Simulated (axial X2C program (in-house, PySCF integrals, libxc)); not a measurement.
**Run report: ThP⁺, relativistic diatomic calculation**

System: ThP⁺, single determinant with Ω = 1 (not the lowest found). The distance is the PBE0 minimum at charge 1.
Method: expectation values, HF and Kohn-Sham, two-component X2C with atomic mean-field Coulomb and Gaunt terms, Th dyall-cv3z, P dyall-v3z (cores contracted) (axial X2C program (in-house, PySCF integrals, libxc)).

### Summary

- outcome: converged; the levels of theory disagree widely
- hardware: 1 thread of Arm Neoverse N1, 54 GiB of memory available, shared host
- wall time: 13 s
- peak memory: 0.53 GiB

### The input
```
{"zs": [90, 15], "q": 1, "bas": ["dyall-cv3z", "dyall-v3z"], "r0": 2.45, "levels": ["PBE0", "HF", "r2SCAN", "BP86", "PBE"], "nst": 2}
```

The line is the task of a batch: nuclear charges, charge, bases, the levels to run, a first guess of the distance and further settings. This report covers the levels named above. The log is that of the reference distance, started from orbitals converged before.

The run was one of a batch that the task file lists, launched with:
```bash
python <driver script> task.json out
```

### The program's output
```
two-component X2C + atomic mean field  PBE0
basis functions 273  fitting functions 1233  grid points 5082
iter        total energy     max residual
   1     -26821.274714144     6.75e-06
   2     -26821.274714152     5.41e-06
   3     -26821.274714154     4.40e-06
   4     -26821.274714157     2.95e-06
   5     -26821.274714159     1.14e-06
   6     -26821.274714159     5.34e-07
converged
one-electron -36988.67024706  Coulomb 10378.31910820  exact exchange -120.41956394  xc functional -368.97946184  nuclear repulsion 306.73646833  atomic mean-field constant -28.26101784
```

### Expectation values by level of theory

```csv
quantity,PBE0,HF,r2SCAN,BP86,PBE
effective field for an electron dipole moment (GV/cm),−6.66,−33.7,3.94,−9.24,−4.58
field gradient at the first nucleus (a.u.),−3.25,−3.63,−3.57,−3.25,−3.25
field gradient at the second nucleus (a.u.),1.07,0.746,1.14,1.16,1.15
"A∥/gI, first nucleus (MHz)",11500,11800,10600,11000,10600
"A∥/gI, second nucleus (MHz)",192,235,196,195,188
```

Each column comes from one determinant with 2 or more unpaired spinors, which can mix states, in a basis with contracted cores. The levels disagree widely: the effective field runs from −33.7 to 3.94 GV/cm. They may not all have settled in the same state, and these values aren't reliable properties of the molecule.

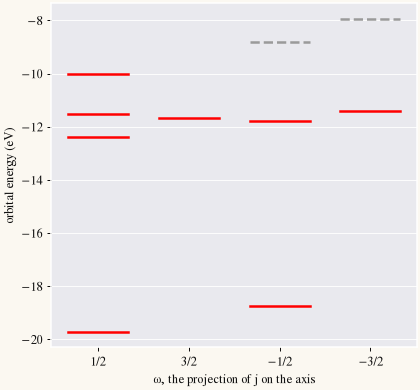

Figure 1. Orbital energies (PBE0) near the frontier at 2.33 Å, filled (solid) and empty (dashed). The highest filled spinor (1/2; 61 % Th s, 28 % Th d) lies at −10.01 eV, the lowest empty one (−1/2; 54 % P p, 21 % Th d) at −8.83 eV.
